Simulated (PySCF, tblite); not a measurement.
# C₅H₁₀BBrO₂: geometry, infrared bands and NMR shifts

Aim: predict the infrared bands and NMR shifts of C₅H₁₀BBrO₂ (`CC/C(=C/Br)CB(O)O`).

Programs: tblite 0.8.0 and PySCF 2.14.0, with density-fitted response routines of our own. Each step states its level of theory. These are calculated values for one molecule in the gas phase, unless marked as measured. Atoms are numbered from 0 throughout.

### 1 The starting structure

19 atoms, charge 0, multiplicity 1; geometry from: force field or distance geometry start.

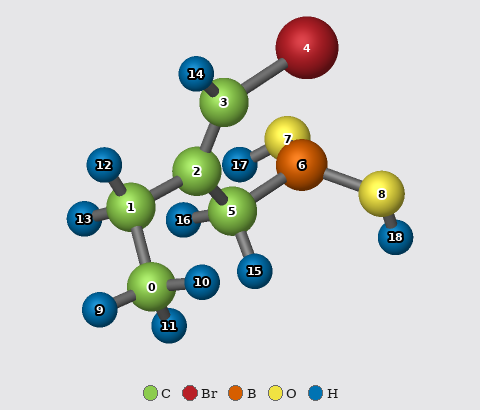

The starting geometry (carbon green, bromine red, boron orange, oxygen yellow, hydrogen blue), atoms numbered.

### 2 Relaxing the molecule with GFN2-xTB

What the job is given:

```
{"job": {"kind": "relax", "xc": "GFN2-xTB", "basis": "xTB"}, "charge": 0, "multiplicity": 1}
C      2.372600     0.111100    -0.929200
C      1.802700    -0.309100     0.410600
C      0.374700     0.077800     0.592700
C      0.097900     0.896400     1.593700
Br    -1.652300     1.491200     1.981500
C     -0.695000    -0.400800    -0.319800
B     -2.129700     0.123400     0.016000
O     -3.111300    -0.904000     0.401100
O     -2.657600     1.185600    -0.836800
H      3.423100    -0.221500    -0.991900
H      2.337100     1.216200    -1.062200
H      1.751800    -0.345600    -1.708900
H      2.426100    -0.024800     1.281300
H      1.773000    -1.432100     0.403900
H      0.913600     1.236500     2.261300
H     -0.501800    -0.154700    -1.384800
H     -0.682800    -1.520600    -0.266600
H     -2.790700    -1.832400     0.205400
H     -3.061200     0.816500    -1.654600
```

Started as:

```
$ OMP_NUM_THREADS=1 python probes_run.py task.json out
```

One launch serves the whole session: the jobs run in the order shown.

The program printed:

```text
step      E/eV     max force
  0    -796.45197    3.332
  1    -796.77012    1.743
  2    -796.88019    1.069
  3    -796.93800    1.064
  4    -797.02916    0.864
  5    -797.09747    0.761
  6    -797.15813    0.866
  7    -797.25413    1.323
  8    -797.36089    1.260
  9    -797.44208    0.801
 10    -797.49029    1.109
 11    -797.55994    1.112
 12    -797.61484    0.934
 13    -797.68622    0.862
 14    -797.70425    0.812
 15    -797.73513    0.376
 16    -797.76446    0.637
 17    -797.77344    0.202
 18    -797.78143    0.161
 19    -797.78757    0.157
 20    -797.79113    0.138
 21    -797.79660    0.159
 22    -797.80087    0.162
 23    -797.80405    0.113
 24    -797.80624    0.139
 25    -797.80862    0.136
 26    -797.81107    0.105
 27    -797.81327    0.107
 28    -797.81514    0.107
 29    -797.81697    0.140
 30    -797.81897    0.131
 31    -797.82108    0.145
 32    -797.82296    0.091
 33    -797.82454    0.093
 34    -797.82595    0.103
 35    -797.82708    0.072
 36    -797.82785    0.088
 37    -797.82839    0.055
 38    -797.82890    0.046
 39    -797.82936    0.048
 40    -797.82975    0.048
 41    -797.83003    0.042
 42    -797.83027    0.035
 43    -797.83049    0.031
 44    -797.83070    0.024
 45    -797.83087    0.028
 46    -797.83102    0.032
 47    -797.83119    0.030
 48    -797.83142    0.035
 49    -797.83169    0.037
 50    -797.83195    0.031
 51    -797.83215    0.035
 52    -797.83233    0.037
 53    -797.83256    0.043
 54    -797.83288    0.041
 55    -797.83319    0.038
 56    -797.83342    0.037
 57    -797.83359    0.033
 58    -797.83380    0.044
 59    -797.83406    0.045
 60    -797.83437    0.039
 61    -797.83466    0.037
 62    -797.83493    0.039
 63    -797.83526    0.048
 64    -797.83570    0.049
 65    -797.83620    0.053
 66    -797.83663    0.041
 67    -797.83697    0.040
 68    -797.83727    0.039
 69    -797.83756    0.043
 70    -797.83782    0.037
 71    -797.83802    0.037
 72    -797.83820    0.040
 73    -797.83840    0.043
 74    -797.83868    0.043
 75    -797.83903    0.048
 76    -797.83939    0.045
 77    -797.83971    0.042
 78    -797.84000    0.044
 79    -797.84030    0.045
 80    -797.84061    0.046
 81    -797.84089    0.044
 82    -797.84117    0.051
 83    -797.84154    0.051
 84    -797.84202    0.055
 85    -797.84252    0.054
 86    -797.84300    0.051
 87    -797.84348    0.064
 88    -797.84412    0.071
 89    -797.84496    0.062
 90    -797.84590    0.085
 91    -797.84677    0.087
 92    -797.84746    0.106
 93    -797.84852    0.084
 94    -797.85022    0.070
 95    -797.85188    0.072
 96    -797.85308    0.072
 97    -797.85259    0.172
 98    -797.85404    0.064
 99    -797.85437    0.050
100    -797.85480    0.038
101    -797.85546    0.041
102    -797.85571    0.041
103    -797.85606    0.042
104    -797.85641    0.045
105    -797.85696    0.047
106    -797.85752    0.053
107    -797.85797    0.053
108    -797.85829    0.044
109    -797.85859    0.045
110    -797.85901    0.065
111    -797.85950    0.053
112    -797.85987    0.036
113    -797.86007    0.031
114    -797.86020    0.033
115    -797.86038    0.049
116    -797.86065    0.057
117    -797.86096    0.047
118    -797.86129    0.043
119    -797.86173    0.053
120    -797.86229    0.062
121    -797.86292    0.054
122    -797.86346    0.056
123    -797.86397    0.056
124    -797.86444    0.048
125    -797.86506    0.070
126    -797.86552    0.071
127    -797.86605    0.067
128    -797.86668    0.082
129    -797.86781    0.089
130    -797.86910    0.091
131    -797.87096    0.106
132    -797.87277    0.156
133    -797.87587    0.178
134    -797.87955    0.167
135    -797.88569    0.262
136    -797.88847    0.204
137    -797.89042    0.201
138    -797.89547    0.212
139    -797.89919    0.170
140    -797.90513    0.177
141    -797.91054    0.262
142    -797.91173    0.287
143    -797.91732    0.232
144    -797.92028    0.153
145    -797.92501    0.193
146    -797.93099    0.180
147    -797.93266    0.166
148    -797.93572    0.148
149    -797.93778    0.137
150    -797.93988    0.170
151    -797.94286    0.133
152    -797.94452    0.109
153    -797.94627    0.100
154    -797.94775    0.104
155    -797.94901    0.164
156    -797.95074    0.142
157    -797.95261    0.127
158    -797.95455    0.107
159    -797.95656    0.084
160    -797.95901    0.123
161    -797.96058    0.108
162    -797.96270    0.093
163    -797.96484    0.102
164    -797.96646    0.091
165    -797.96799    0.144
166    -797.96930    0.077
167    -797.97030    0.086
168    -797.97099    0.100
169    -797.97201    0.074
170    -797.97322    0.086
171    -797.97458    0.089
172    -797.97617    0.095
173    -797.97773    0.083
174    -797.97896    0.068
175    -797.97958    0.044
176    -797.97993    0.046
177    -797.98015    0.031
178    -797.98032    0.024
179    -797.98044    0.023
180    -797.98054    0.021
181    -797.98059    0.019
182    -797.98063    0.013
183    -797.98066    0.010
```

Along the way: (not every step is listed)

```csv
step,energy from step 0 (eV),largest force (eV/Å)
0,0.0000,3.3316
1,-0.3182,1.7429
2,-0.4282,1.0690
3,-0.4860,1.0639
4,-0.5772,0.8638
5,-0.6455,0.7608
6,-0.7062,0.8657
7,-0.8022,1.3226
8,-0.9089,1.2597
25,-1.3567,0.1362
42,-1.3783,0.0351
59,-1.3821,0.0449
76,-1.3874,0.0451
93,-1.3966,0.0842
110,-1.4070,0.0649
127,-1.4141,0.0667
144,-1.4683,0.1527
161,-1.5086,0.1077
178,-1.5284,0.0242
179,-1.5285,0.0230
180,-1.5286,0.0207
181,-1.5286,0.0188
182,-1.5287,0.0135
183,-1.5287,0.0102
```

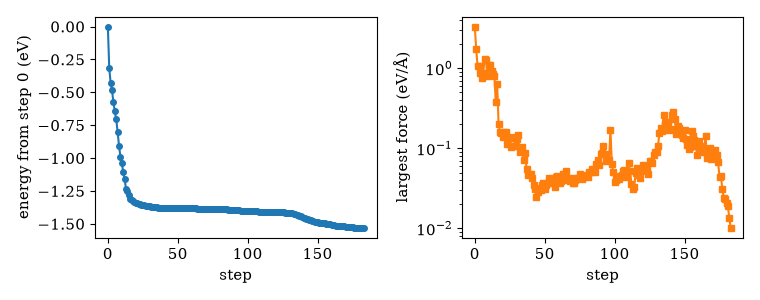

Energy and largest force along the relaxation.

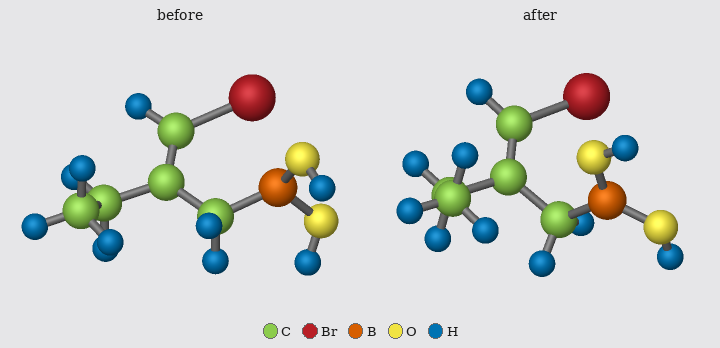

Before and after, at one scale.

Distances of close pairs at the start and the end, largest changes first:

```
  bond  before (Å)  after (Å)  change (Å)
 B6–O8       1.461      1.344      -0.117
 B6–O7       1.472      1.358      -0.114
 C5–B6       1.564      1.615      +0.051
O7–H17       1.002      0.955      -0.046
C3–H14       1.108      1.077      -0.031
C1–H13       1.123      1.093      -0.030
C0–H10       1.114      1.086      -0.027
C5–H16       1.121      1.094      -0.027
```

The end geometry stands in the next job.

### 3 Infrared spectrum with GFN2-xTB

What the job is given:

```
{"job": {"kind": "ir", "xc": "GFN2-xTB", "basis": "xTB"}, "charge": 0, "multiplicity": 1}
C      1.769918     0.332142    -1.182222
C      1.773951    -0.222668     0.241971
C      0.418496    -0.095488     0.879271
C      0.231284     0.778986     1.856991
Br    -1.448232     1.032604     2.697841
C     -0.689221    -0.945892     0.341745
B     -1.753807    -0.114388    -0.543639
O     -2.943754    -0.641949    -0.930911
O     -1.449894     1.134017    -0.937576
H      2.761548     0.245202    -1.620888
H      1.477532     1.378498    -1.174359
H      1.062536    -0.209138    -1.804364
H      2.514891     0.314917     0.837100
H      2.059338    -1.277923     0.218908
H      0.997890     1.418807     2.259547
H     -0.271334    -1.756249    -0.258992
H     -1.222909    -1.410760     1.176080
H     -3.160144    -1.518500    -0.619602
H     -2.137893     1.567033    -1.444363
```

The program printed:

```text
mode    cm-1     km/mol
  1      -9.1      2.17
  2      42.6      0.36
  3      57.2      0.29
  4     101.5      0.48
  5     163.3      1.79
  6     174.6      1.13
  7     210.6      0.55
  8     276.4      0.36
  9     284.9      0.35
 10     369.1      2.26
 11     385.1     13.13
 12     419.1      0.87
 13     460.3      7.87
 14     541.4     85.11
 15     579.1      7.26
 16     631.2    233.86
 17     710.2      9.69
 18     730.5     14.95
 19     782.9      8.44
 20     823.3     10.82
 21     833.4     19.91
 22     892.7     45.45
 23     943.1    165.71
 24     957.9    118.22
 25    1022.8      7.38
 26    1075.3      1.72
 27    1081.6      7.03
 28    1126.7      1.29
 29    1182.8     46.29
 30    1199.1    160.97
 31    1232.8    118.43
 32    1246.5    193.10
 33    1289.2     50.88
 34    1318.7    273.59
 35    1320.4      7.20
 36    1410.8      1.80
 37    1464.7      7.24
 38    1485.7      0.76
 39    1491.8      4.38
 40    1501.5      3.28
 41    1681.9     15.51
 42    2948.2     34.18
 43    2955.2     29.96
 44    2978.8     25.81
 45    2981.7     36.62
 46    3031.2     49.49
 47    3049.3     32.82
 48    3055.8     19.05
 49    3099.6     13.46
 50    3613.8     21.58
 51    3659.7     19.04
```

The strongest bands and the atoms that carry them (share of the mass-weighted mode):

```
cm⁻¹  km/mol                                 atoms
 541    85.1                              H17 89 %
 631   233.9                     H18 76 %, O8 11 %
 943   165.7           H17 63 %, H18 18 %, O7 12 %
 958   118.2  H18 46 %, O8 25 %, H17 14 %, O7 10 %
1199   161.0  B6 32 %, H15 20 %, H16 12 %, O7 12 %
1233   118.4           H13 25 %, B6 17 %, H12 10 %
1246   193.1  B6 22 %, C5 17 %, H13 12 %, H15 12 %
1319   273.6                      B6 55 %, O8 14 %
```

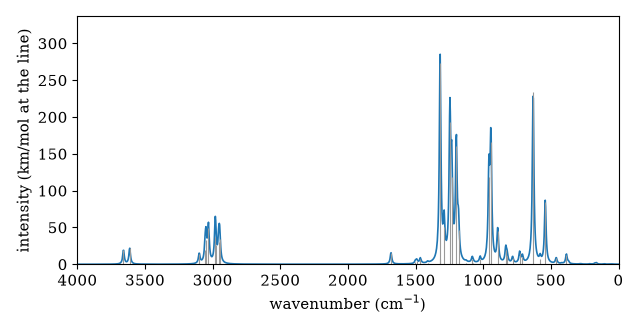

The infrared spectrum from these modes, unscaled. Lines are broadened to a width of 14 cm⁻¹ (Lorentzian).

### 4 NMR shieldings: PBE0/pcSseg-1

Same as in step 3 but for these lines:

```diff
@@ -1,2 +1,2 @@
-{"job": {"kind": "ir", "xc": "GFN2-xTB", "basis": "xTB"}, "charge": 0, "multiplicity": 1}
+{"job": {"kind": "nmr", "xc": "PBE0", "basis": "pcSseg-1"}, "charge": 0, "multiplicity": 1}
 C      1.769918     0.332142    -1.182222
```

Level: GIAO PBE0/pcSseg-1 NMR shielding, non-relativistic, gas phase.

The program printed:

```text
coarse grid: 73496 points
cycle   1  E = -2944.9009761613  dE = -3.189e-02  |g| = 1.131e+00  |ddm| = 3.976e+00
cycle   2  E = -2944.7832373541  dE =  1.177e-01  |g| = 1.274e+00  |ddm| = 1.495e+00
cycle   3  E = -2945.0573894246  dE = -2.742e-01  |g| = 2.011e-01  |ddm| = 1.024e+00
cycle   4  E = -2945.0638506737  dE = -6.461e-03  |g| = 6.384e-02  |ddm| = 1.676e-01
cycle   5  E = -2945.0646011635  dE = -7.505e-04  |g| = 2.284e-02  |ddm| = 6.134e-02
cycle   6  E = -2945.0647150751  dE = -1.139e-04  |g| = 5.641e-03  |ddm| = 2.155e-02
cycle   7  E = -2945.0647227327  dE = -7.658e-06  |g| = 1.050e-03  |ddm| = 6.067e-03
final grid: 156464 points
cycle   8  E = -2945.0647776856  dE =  1.247e-07  |g| = 1.396e-03  |ddm| = 3.025e-03
cycle   9  E = -2945.0647771014  dE =  5.842e-07  |g| = 2.133e-03  |ddm| = 2.889e-03
cycle  10  E = -2945.0647781090  dE = -1.008e-06  |g| = 2.530e-04  |ddm| = 1.767e-03
cycle  11  E = -2945.0647781240  dE = -1.496e-08  |g| = 3.454e-05  |ddm| = 2.052e-04
cycle  12  E = -2945.0647781242  dE = -2.137e-10  |g| = 1.051e-05  |ddm| = 3.379e-05
converged SCF energy = -2945.0647781242

GIAO shielding tensors (ppm)
atom      isotropic    diamagn.    paramagn.     s11        s22        s33       span
  0 C      169.985     248.110     -78.125    157.965    169.522    182.470     24.504
  1 C      148.315     246.014     -97.699    134.827    139.225    170.892     36.065
  2 C       30.609     260.490    -229.881    -86.982     26.587    152.222    239.205
  3 C       66.260     249.534    -183.274    -20.906    107.950    111.737    132.643
  4 Br    2176.661    3124.233    -947.572   1689.365   2093.547   2747.070   1057.705
  5 C      161.345     253.630     -92.285    145.485    160.231    178.319     32.835
  6 B       71.985     193.118    -121.133     55.947     65.186     94.823     38.876
  7 O      207.291     384.564    -177.273     89.800    264.371    267.702    177.902
  8 O      212.601     388.696    -176.094    112.596    247.058    278.150    165.554
  9 H       30.593      28.527       2.065     26.070     27.329     38.379     12.309
 10 H       30.549      30.586      -0.038     26.715     29.760     35.172      8.457
 11 H       30.507      31.572      -1.065     26.107     31.177     34.237      8.130
 12 H       29.390      31.040      -1.649     24.759     29.274     34.138      9.380
 13 H       29.596      30.396      -0.800     25.730     28.087     34.970      9.240
 14 H       25.617      31.625      -6.008     19.754     27.224     29.874     10.120
 15 H       30.325      33.115      -2.790     25.744     30.389     34.842      9.098
 16 H       29.571      31.818      -2.247     25.218     30.198     33.298      8.080
 17 H       27.584      31.052      -3.468     21.996     24.367     36.388     14.391
 18 H       27.672      29.436      -1.764     22.120     22.493     38.404     16.284
```

Wall time 2.1 min (1 thread of Intel Xeon at 2.50GHz, shared host); peak memory 1 GiB.

The references, computed at this level on geometries of the same kind, shield at (ppm): 1H TMS 31.72, 13C TMS 186.9, 17O H2O 336.1, 11B BF3·OEt2 100.1, 79Br HBr 2622. Their shielding less the atom's gives the shift. The references are single molecules in the gas phase, so shifts against H2O, NH3, PH3, H3PO4 or CFCl3 are not on the usual liquid scales and can be off by tens of ppm. Atoms listed in one row are averaged.

```csv
atoms,environment,σ (ppm),δ (ppm),δ scaled to CDCl3
C2,fully substituted alkene carbon,30.6,156.3,150.6
C3,alkene CH,66.3,120.7,101.0
C1,allylic sp3 CH2,148.3,38.6,35.8
C5,allylic sp3 CH2 bonded to B,161.3,25.6,23.1
C0,methyl carbon,170.0,16.9,14.6
H14,hydrogen on an alkene CH,25.62,6.10,5.86
"H17, H18",hydrogen on an oxygen bonded to B,27.63,4.09,–
"H12, H13",hydrogen on an allylic sp3 CH2,29.49,2.22,2.20
"H15, H16",hydrogen on an allylic sp3 CH2 bonded to B,29.95,1.77,1.77
"H9, H10, H11",hydrogen on a methyl carbon,30.55,1.17,1.21
Br4,bromine bonded to C,2177,445,–
B6,"boron bonded to C, 2 O",72.0,28.1,–
"O7, O8","oxygen bonded to B, H",209.9,126.1,–
```

The scaled column applies a straight-line fit of computed shieldings to shifts measured in CDCl3, with any fitted terms for Cl, Br or S neighbours (root-mean-square error 0.16 ppm for H, 1.9 ppm for C).

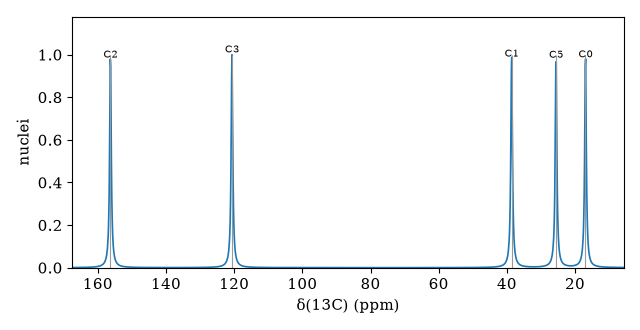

13C lines at the computed shifts, without couplings. Lines are broadened to a width of 0.56 ppm (Lorentzian).

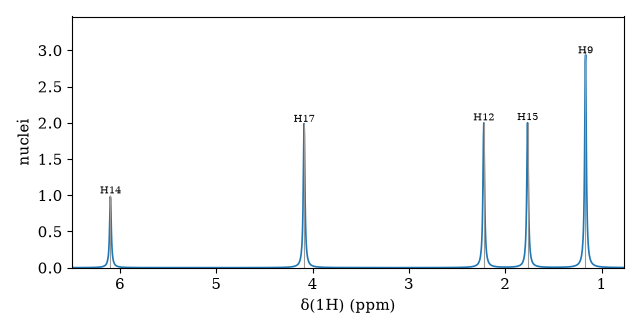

1H lines at the computed shifts, without couplings. Lines are broadened to a width of 0.02 ppm (Lorentzian).

The run also stored atomic charges by several schemes (e):

| atoms | Mulliken | IAO | Hirshfeld | ESP fit |
| --- | --- | --- | --- | --- |
| C0 | -0.27 | -0.41 | -0.12 | -0.19 |
| C1 | -0.16 | -0.25 | -0.06 | 0.11 |
| C2 | -0.28 | 0.04 | 0.01 | 0.27 |
| C3 | -0.04 | -0.26 | -0.07 | -0.53 |
| Br4 | -0.15 | -0.01 | -0.02 | -0.02 |
| C5 | -0.37 | -0.45 | -0.15 | -0.66 |
| B6 | 0.59 | 0.51 | 0.24 | 0.76 |
| O7, O8 | -0.40 | -0.55 | -0.25 | -0.69 |

ESP fit charges:

C0 -0.19; C1 0.11; C2 0.27; C3 -0.53; Br4 -0.02; C5 -0.66; B6 0.76; O7 -0.74; O8 -0.64; H9 0.05; H10 0.07; H11 0.05; H12 0.00; H13 0.00; H14 0.27; H15 0.18; H16 0.16; H17 0.45; H18 0.43

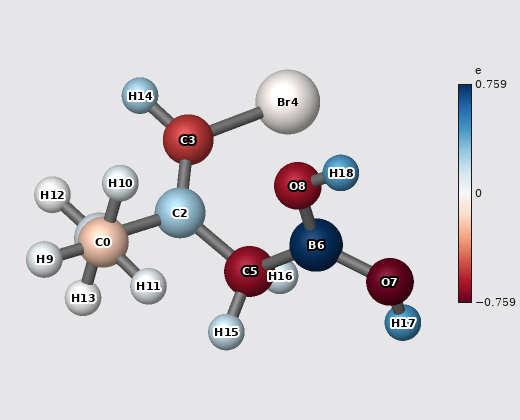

ESP fit charges, as colours on the atoms.

Mayer bond orders: C0–C1 1.04, C1–C2 1.05, C2–C3 1.82, C3–Br4 1.04, C2–C5 1.04, C5–B6 0.91, B6–O7 1.23, B6–O8 1.24.

### 5 Outcome

| quantity | value |
| --- | --- |
| strongest single infrared mode (GFN2-xTB) | 1319 cm⁻¹, 274 km/mol |
| zero-point energy (GFN2-xTB) | 92.7 kcal/mol |
| 13C shifts against TMS (PBE0/pcSseg-1) | 156.3, 120.7, 38.6, 25.6, 16.9 ppm |
| 1H shifts against TMS (PBE0/pcSseg-1, means over atoms taken as alike) | 6.10, 4.09, 2.22, 1.77, 1.17 ppm |
| 79Br shifts against HBr (PBE0/pcSseg-1) | 445 ppm |
| 11B shifts against BF3·OEt2 (PBE0/pcSseg-1) | 28.1 ppm |
| 17O shifts against H2O (PBE0/pcSseg-1, means over atoms taken as alike) | 126.1 ppm |

In words: The optimisation took 183 steps and gained 1.529 eV; among the close pairs (by a distance rule), B6–O8 changed most, from 1.461 to 1.344 Å. The lowest mode is slightly imaginary (9i cm⁻¹), a soft motion within the noise of the Hessian, so the minimum is not strictly shown. Unscaled tight-binding wavenumbers are off by several per cent, some by more. Its intensities can rank the bands wrongly. C3 stands next to heavy halogen, whose spin-orbit shielding this run leaves out, so the computed shift lies too far downfield, most of all for carbon beside Br or I. The most deshielded hydrogen is H14 (hydrogen on an alkene CH), at 6.10 ppm: olefinic region. At PBE0/pcSseg-1: Shielding is most anisotropic at Br4 (span 1058 ppm, paramagnetic term -948 ppm). Spin-orbit coupling is left out, which matters for shieldings and couplings at and beside the heavy atoms.
